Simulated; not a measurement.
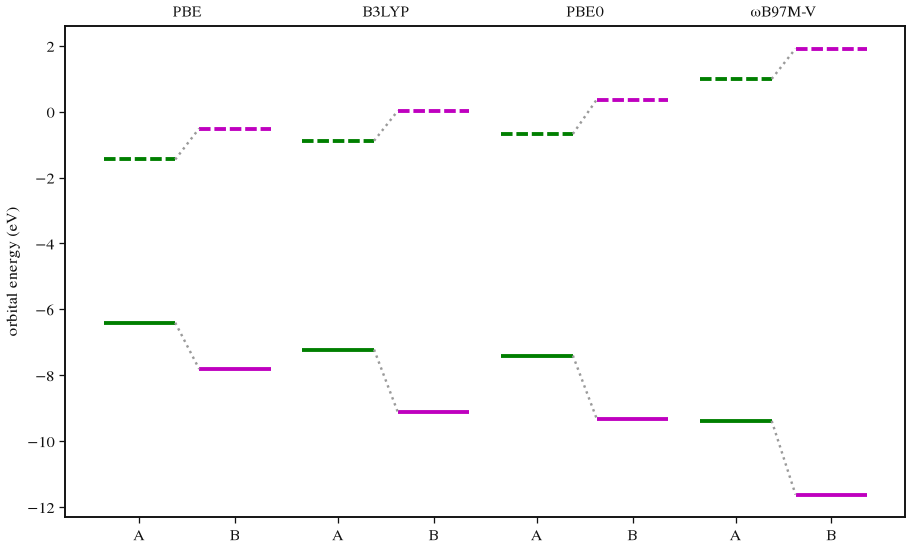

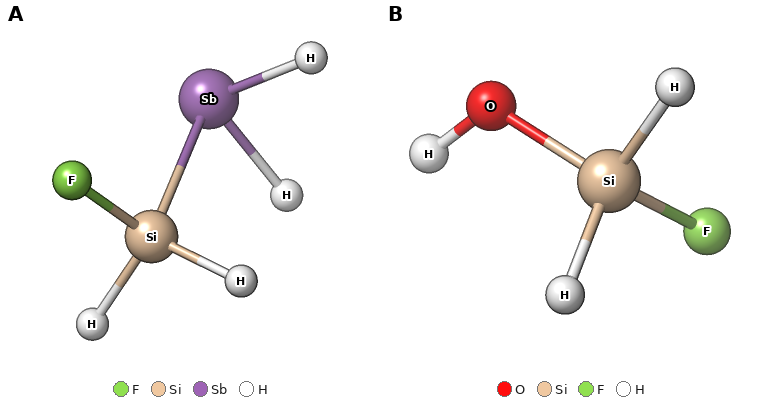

One change: A, SiSbH₄F (SMILES F[SiH2][SbH2]), becomes B, SiH₃OF (SMILES O[SiH2]F). SbH₂ on Si is replaced by OH. HOMO (solid) and LUMO (dashed) computed in def2-TZVPP at PBE0-D4/def2-TZVP geometries, both minima by their frequencies, gas phase. Empty levels above zero depend strongly on the basis.

What does the change do to HOMO and LUMO?

Answer. PBE: the HOMO falls by 1.40 eV, the LUMO rises by 0.94 eV, and the separation goes from 4.95 to 7.30 eV. B3LYP: the HOMO falls by 1.91 eV, the LUMO rises by 0.92 eV, and the separation goes from 6.34 to 9.16 eV. PBE0: the HOMO falls by 1.92 eV, the LUMO rises by 1.05 eV, and the separation goes from 6.73 to 9.69 eV. ωB97M-V: the HOMO falls by 2.24 eV, the LUMO rises by 0.92 eV, and the separation goes from 10.38 to 13.54 eV.

Do the functionals agree on the effect?

Answer. They agree on the direction for both levels; the HOMO shift lies between −2.24 and −1.40 eV and the LUMO shift between 0.92 and 1.05 eV, while the separations themselves differ by up to 6.2 eV between functionals.

Note: core potentials past krypton; spin-orbit coupling is left out, and with Sb it can shift these values.
